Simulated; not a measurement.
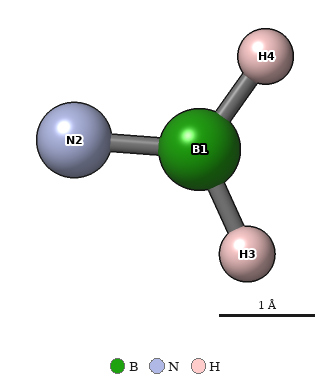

**Figure 1.** The starting structure (ball-and-stick view, seen on its broad side; atoms are numbered from 1 in the order of the input). Bond lengths as drawn: B–H 1.20 to 1.21 Å and B–N 1.33 Å.

# BNH2: geometry relaxation

The run: geometry relaxation of BNH2. Method and program: PBE0/def2-SVP, RKS.

Figures and captions count atoms from 1; the log counts them from 0 in places.

Input:
```yaml
crystal:
  periodic: [false, false, false]
  atoms:
    - {symbol: B, position_ang: [-0.310800, -0.370100, -0.091600]}
    - {symbol: "N", position_ang: [0.531200, 0.655200, -0.019800]}
    - {symbol: H, position_ang: [-0.414800, -1.107400, 0.862500]}
    - {symbol: H, position_ang: [-0.964100, -0.573100, -1.081900]}
basis:
  gaussian:
    orbitals: def2-SVP
hamiltonian:
  xc: pbe0
relax: {}
```

Launch command:
```bash
dft run job.yaml --threads 1 --pin off --max-ram 3480MiB --events-out events.jsonl --progress --plain --runs-dir runs
```

Log:
```
The last accepted step is kept in runs//last_step.txt (removed where the run ends without a failure and the disk answers)
Functional definition: PBE0
  name "PBE0"
  parameter a = 0.25
  parameter kappa = 0.804
  parameter beta = 0.06672455060314922
  exchange = (1 - a)*pbe_x(kappa = kappa, mu = beta*pi^2/3) + a*exact_x
  correlation = pbe_c(beta = beta)
430 factors; integrals over basis functions are off by at most 3.7e-4 eV
mean field evaluation 1: about -2189.0741 eV, gradient 2.4e1 eV
mean field evaluation 2: about -2186.8458 eV, gradient 3.7e1 eV
mean field evaluation 4: about -2190.7091 eV, gradient 7.1e-1 eV
mean field evaluation 8: about -2190.7119 eV, gradient 2.3e-3 eV
mean field -2190.71193227 eV, -80.5071785930 hartree, gradient 2.8e-5 eV, S^2 0.000000; 0 other end points of the search recorded, 0 dependent functions left out
the calculation of the forces begins
reference -2190.71195032 eV, -80.5071792563 hartree; 7, 7 occupied and 31, 31 virtual orbitals, 430 factors
relax step   1: F+E_penalty+E_count = -2190.71193227 eV  Δ(F+E_penalty+E_count) = +0.000e0 eV  max|allowed force component| = 9.932e-1 eV/Å  Δτ_max = 0.0000 Å  (23 SCF iters, accepted)
these checks for a lower state are left out or cut short: starts, cluster_reference, orbital_swaps, neighbouring_geometries, increment
430 factors; integrals over basis functions are off by at most 3.3e-4 eV
mean field evaluation 16: about -2190.7321 eV, gradient 2.0e-2 eV
mean field -2190.73208235 eV, -80.5079190950 hartree, gradient 4.4e-5 eV, S^2 0.000000; 0 other end points of the search recorded, 0 dependent functions left out
[... from here on the field's lines of each further geometry are left out, up to the last ...]
relax step   2: F+E_penalty+E_count = -2190.73208235 eV  Δ(F+E_penalty+E_count) = -2.015e-2 eV  max|allowed force component| = 2.993e-1 eV/Å  Δτ_max = 0.0192 Å  (24 SCF iters, accepted)
relax step   3: F+E_penalty+E_count = -2190.73704808 eV  Δ(F+E_penalty+E_count) = -4.966e-3 eV  max|allowed force component| = 1.591e-1 eV/Å  Δτ_max = 0.0198 Å  (24 SCF iters, accepted)
relax step   4: F+E_penalty+E_count = -2190.74027118 eV  Δ(F+E_penalty+E_count) = -3.223e-3 eV  max|allowed force component| = 2.122e-1 eV/Å  Δτ_max = 0.0175 Å  (24 SCF iters, accepted)
relax step   5: F+E_penalty+E_count = -2190.86501632 eV  Δ(F+E_penalty+E_count) = -1.247e-1 eV  max|allowed force component| = 1.379e0 eV/Å  Δτ_max = 0.1960 Å  (28 SCF iters, accepted)
relax step   6: F+E_penalty+E_count = -2191.45258153 eV  Δ(F+E_penalty+E_count) = -5.876e-1 eV  max|allowed force component| = 3.514e0 eV/Å  Δτ_max = 0.1949 Å  (28 SCF iters, accepted)
relax step   7: F+E_penalty+E_count = -2192.48809406 eV  Δ(F+E_penalty+E_count) = -1.036e0 eV  max|allowed force component| = 3.738e0 eV/Å  Δτ_max = 0.1992 Å  (27 SCF iters, accepted)
relax step   8: F+E_penalty+E_count = -2192.65877742 eV  Δ(F+E_penalty+E_count) = -1.707e-1 eV  max|allowed force component| = 6.087e0 eV/Å  Δτ_max = 0.1966 Å  (26 SCF iters, accepted)
relax step   9: F+E_penalty+E_count = -2193.45044971 eV  Δ(F+E_penalty+E_count) = -7.917e-1 eV  max|allowed force component| = 1.568e0 eV/Å  Δτ_max = 0.1997 Å  (26 SCF iters, accepted)
relax step  10: F+E_penalty+E_count = -2193.64361761 eV  Δ(F+E_penalty+E_count) = -1.932e-1 eV  max|allowed force component| = 2.036e0 eV/Å  Δτ_max = 0.1961 Å  (26 SCF iters, accepted)
relax step  11: F+E_penalty+E_count = -2193.92192654 eV  Δ(F+E_penalty+E_count) = -2.783e-1 eV  max|allowed force component| = 1.106e0 eV/Å  Δτ_max = 0.1465 Å  (27 SCF iters, accepted)
relax step  12: F+E_penalty+E_count = -2194.13307908 eV  Δ(F+E_penalty+E_count) = -2.112e-1 eV  max|allowed force component| = 2.626e0 eV/Å  Δτ_max = 0.2000 Å  (26 SCF iters, accepted)
relax step  13: F+E_penalty+E_count = -2194.19271158 eV  Δ(F+E_penalty+E_count) = -5.963e-2 eV  max|allowed force component| = 2.524e0 eV/Å  Δτ_max = 0.1437 Å  (26 SCF iters, accepted)
relax step  14: F+E_penalty+E_count = -2194.22913554 eV  Δ(F+E_penalty+E_count) = -3.642e-2 eV  max|allowed force component| = 6.188e-2 eV/Å  Δτ_max = 0.0230 Å  (22 SCF iters, accepted)
the calculation of the forces begins
reference -2194.22993190 eV, -80.6364626949 hartree; 7, 7 occupied and 31, 31 virtual orbitals, 430 factors
relax step  15: F+E_penalty+E_count = -2194.22991217 eV  Δ(F+E_penalty+E_count) = -7.766e-4 eV  max|allowed force component| = 9.255e-3 eV/Å  Δτ_max = 0.0112 Å  (22 SCF iters, accepted)
```

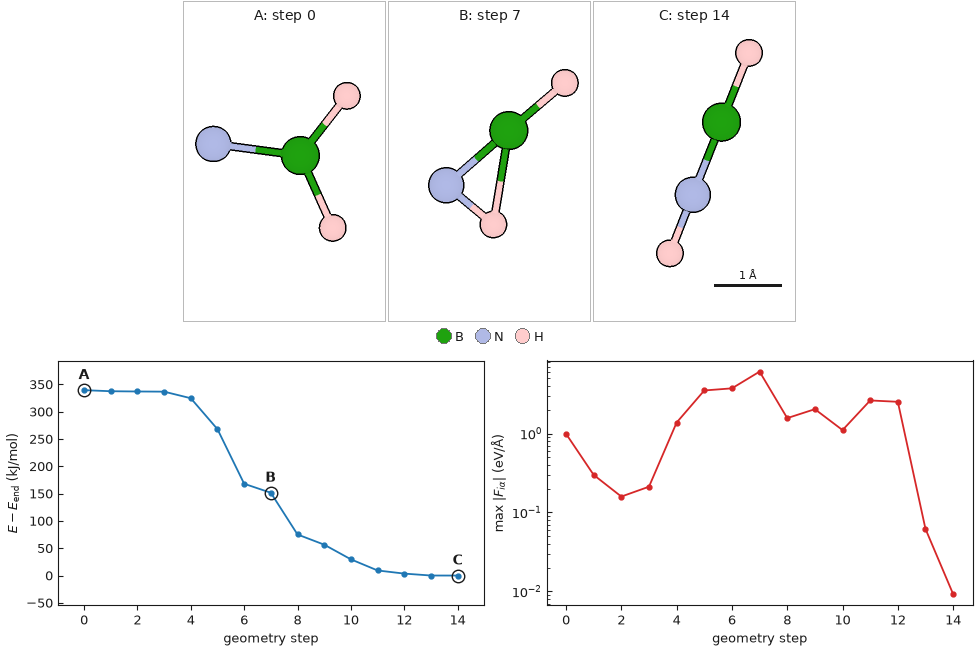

**Figure 2.** Frames of the relaxation (ball-and-stick view, seen at a tilt) above the curves, on which the letters mark them (the first geometry is step 0 here and step 1 in the log).

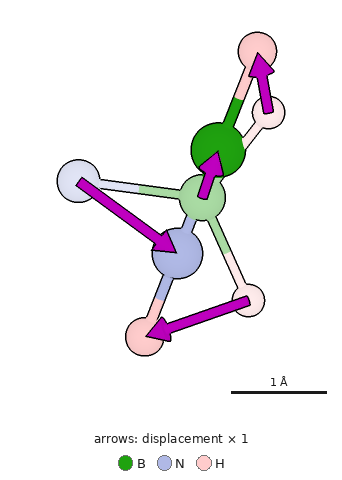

**Figure 3.** Start (faint) and end (solid) with the displacements as pink arrows, at true length (ball-and-stick view, seen at a tilt). The two geometries are laid on each other by the best rigid fit. The energy falls by 339.4 kJ/mol in 14 geometry steps. Largest force component: 0.99 eV/Å at the start, 0.0093 eV/Å at the end. The largest move after the best rigid fit is that of N2, 1.29 Å. Largest moves by element: N 1.29 Å, H 1.20 Å, B 0.56 Å. Among the contacts that change: N2–H3 2.186 → 0.998 Å, B1–H3 1.210 → 2.237 Å, B1–N2 1.329 → 1.240 Å, B1–H4 1.204 → 1.184 Å. New bonds form: N2–H3 (2.19 → 1.00 Å). Bonds break: B1–H3 (1.21 → 2.24 Å). Among the angles that change: N2–B1–H4 121.2° → 179.8°. (Atoms are counted from 1 in the order of the input.)

```
430 factors; integrals over basis functions are off by at most 1.1e-3 eV
mean field -2194.22991217 eV, -80.6364619699 hartree, gradient 3.5e-5 eV, S^2 0.000000; 1 other end points of the search recorded, 0 dependent functions left out
the calculation of the forces begins
reference -2194.22993190 eV, -80.6364626949 hartree; 7, 7 occupied and 31, 31 virtual orbitals, 430 factors
Total energy: -2194.22993190 eV, -80.6364626949 hartree
Atom 0 at    -0.549415    -0.356980    -0.593795 Å, force     0.005007     0.009255    -0.005187 eV/Å
Atom 1 at     0.009983    -0.340009     0.512494 Å, force     0.000621    -0.006134    -0.001326 eV/Å
Atom 2 at     0.462009    -0.328733     1.401745 Å, force    -0.003362     0.001112     0.000377 eV/Å
Atom 3 at    -1.081078    -0.369678    -1.651244 Å, force    -0.002267    -0.004233     0.006136 eV/Å
Dipole moment:     0.028755     0.000095     0.055491 e Å
```

Trajectory as extended XYZ (Å, eV, eV/Å), 15 frames, from step=1 to step=15:
```
4
Properties=species:S:1:pos:R:3:forces:R:3 step=1 energy=-2190.71193
B    -0.3108   -0.3701   -0.0916    0.7934   0.9447   0.1010
N     0.5312    0.6552   -0.0198   -0.7974  -0.9932  -0.0327
H    -0.4148   -1.1074    0.8625    0.0958  -0.0027   0.1965
H    -0.9641   -0.5731   -1.0819   -0.0918   0.0513  -0.2648
4
Properties=species:S:1:pos:R:3:forces:R:3 step=2 energy=-2190.73208
B    -0.3123   -0.3716   -0.0924    0.1499   0.2130  -0.0342
N     0.5200    0.6397   -0.0177   -0.2225  -0.2993   0.0254
H    -0.4029   -1.1006    0.8757    0.0772   0.0444   0.0845
H    -0.9633   -0.5629   -1.0963   -0.0045   0.0419  -0.0756
4
Properties=species:S:1:pos:R:3:forces:R:3 step=3 energy=-2190.73705
B    -0.3178   -0.3761   -0.0954   -0.1591  -0.1211  -0.1341
N     0.5119    0.6262   -0.0130    0.0883   0.0641   0.0778
H    -0.3898   -1.0915    0.8874    0.0545   0.0527   0.0282
H    -0.9628   -0.5540   -1.1098    0.0163   0.0043   0.0281
4
Properties=species:S:1:pos:R:3:forces:R:3 step=4 energy=-2190.74027
B    -0.3219   -0.3820   -0.1029   -0.2026  -0.0867  -0.2122
N     0.5082    0.6169   -0.0030    0.1419   0.0905   0.1258
H    -0.3787   -1.0802    0.8948    0.0527   0.0444   0.0167
H    -0.9661   -0.5500   -1.1196    0.0081  -0.0481   0.0697
4
Properties=species:S:1:pos:R:3:forces:R:3 step=5 energy=-2190.86502
B    -0.3888   -0.4241   -0.1888    0.6403   1.3785  -0.6789
N     0.4853    0.5100    0.1249   -0.6898  -1.3384   0.6456
H    -0.2473   -0.9506    0.9607    0.2152   0.5328  -0.4480
H    -1.0078   -0.5306   -1.2275   -0.1657  -0.5729   0.4813
4
Properties=species:S:1:pos:R:3:forces:R:3 step=6 energy=-2191.45258
B    -0.4308   -0.4078   -0.2795    2.0210   2.8149  -0.3330
N     0.4784    0.3988    0.2848   -2.5963  -3.5141   0.2962
H    -0.1435   -0.8204    0.9595    0.7857   1.3620  -0.5697
H    -1.0626   -0.5660   -1.2956   -0.2105  -0.6629   0.6065
4
Properties=species:S:1:pos:R:3:forces:R:3 step=7 energy=-2192.48809
B    -0.4344   -0.3380   -0.3760    2.5757   2.8581   0.5483
N     0.4504    0.2682    0.4326   -3.4902  -3.7378  -1.0280
H    -0.0726   -0.7131    0.9297    1.2157   1.3655   0.2706
H    -1.1019   -0.6125   -1.3172   -0.3012  -0.4858   0.2090
4
Properties=species:S:1:pos:R:3:forces:R:3 step=8 energy=-2192.65878
B    -0.4170   -0.2666   -0.4604    1.7626   1.7545   0.7407
N     0.3689    0.1127    0.5210    0.7711   4.5611  -5.5514
H     0.0021   -0.6223    0.9347   -2.1227  -6.0869   5.2571
H    -1.1126   -0.6192   -1.3261   -0.4110  -0.2287  -0.4465
4
Properties=species:S:1:pos:R:3:forces:R:3 step=9 energy=-2193.45045
B    -0.4359   -0.2582   -0.5153    0.9736   0.7690   0.7170
N     0.3319    0.0988    0.4682   -1.2238  -0.5579  -1.5684
H     0.0771   -0.6426    1.1187    0.4035  -0.2143   1.1483
H    -1.1316   -0.5934   -1.4024   -0.1532   0.0033  -0.2969
4
Properties=species:S:1:pos:R:3:forces:R:3 step=10 energy=-2193.64362
B    -0.4588   -0.2513   -0.5744    0.3840   0.1135   0.5757
N     0.2663    0.0363    0.4347   -0.8638  -2.0361   1.4639
H     0.1756   -0.6233    1.2872    0.5891   1.7878  -1.6175
H    -1.1417   -0.5571   -1.4783   -0.1093   0.1347  -0.4221
4
Properties=species:S:1:pos:R:3:forces:R:3 step=11 energy=-2193.92193
B    -0.4829   -0.2723   -0.5917    0.1679  -0.0582   0.4184
N     0.1981   -0.0650    0.4569   -0.7572  -1.1062   0.2120
H     0.2734   -0.5469    1.3651    0.2797   0.8582  -0.7812
H    -1.1471   -0.5111   -1.5611    0.3095   0.3063   0.1508
4
Properties=species:S:1:pos:R:3:forces:R:3 step=12 energy=-2194.13308
B    -0.5270   -0.3216   -0.6044   -0.3675  -0.0503  -0.6686
N     0.0770   -0.2241    0.4617    0.8615  -0.5620   2.6262
H     0.3953   -0.4260    1.4222   -0.2814   0.5521  -1.4365
H    -1.1037   -0.4238   -1.6103   -0.2126   0.0601  -0.5212
4
Properties=species:S:1:pos:R:3:forces:R:3 step=13 energy=-2194.19271
B    -0.5585   -0.3580   -0.6110    1.2864   0.0496   2.5241
N     0.0139   -0.3398    0.5189   -0.9428  -0.0354  -1.8601
H     0.4676   -0.3273    1.4115   -0.0800  -0.0023  -0.1520
H    -1.0814   -0.3703   -1.6502   -0.2636  -0.0119  -0.5120
4
Properties=species:S:1:pos:R:3:forces:R:3 step=14 energy=-2194.22914
B    -0.5556   -0.3484   -0.5902    0.0445  -0.0373  -0.0543
N     0.0141   -0.3339    0.5104   -0.0496  -0.0087  -0.0166
H     0.4607   -0.3361    1.4008    0.0356   0.0193   0.0619
H    -1.0777   -0.3771   -1.6518   -0.0305   0.0268   0.0091
4
Properties=species:S:1:pos:R:3:forces:R:3 step=15 energy=-2194.22991
B    -0.5494   -0.3570   -0.5938    0.0050   0.0093  -0.0052
N     0.0100   -0.3400    0.5125    0.0006  -0.0061  -0.0013
H     0.4620   -0.3287    1.4017   -0.0034   0.0011   0.0004
H    -1.0811   -0.3697   -1.6512   -0.0023  -0.0042   0.0061
```

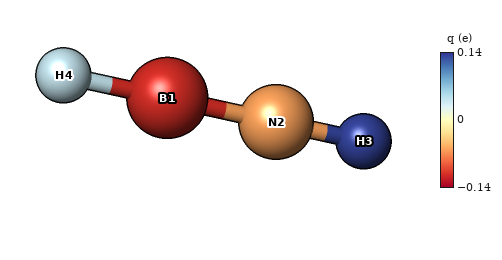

**Figure 4.** Mulliken charges, as the colour of each atom (ball-and-stick view, seen at a tilt; atoms are numbered from 1 in the order of the input). By element: B −0.11, N −0.06 and H +0.04 to +0.13 e.

Results in brief:

```json
{"quantity": "outcome", "value": "converged"}
{"quantity": "total energy", "value": "−80.636463 hartree"}
{"quantity": "basis functions", "value": "38"}
{"quantity": "largest force", "value": "0.012 eV/Å"}
{"quantity": "SCF solution under orbital rotations", "value": "stable"}
{"quantity": "dipole moment", "value": "0.30 D"}
{"quantity": "hardware", "value": "1 thread of AMD EPYC (Zen 5), 176 GiB of memory available, shared host"}
{"quantity": "wall time", "value": "4.8 s"}
{"quantity": "peak memory", "value": "0.1 GiB"}
```
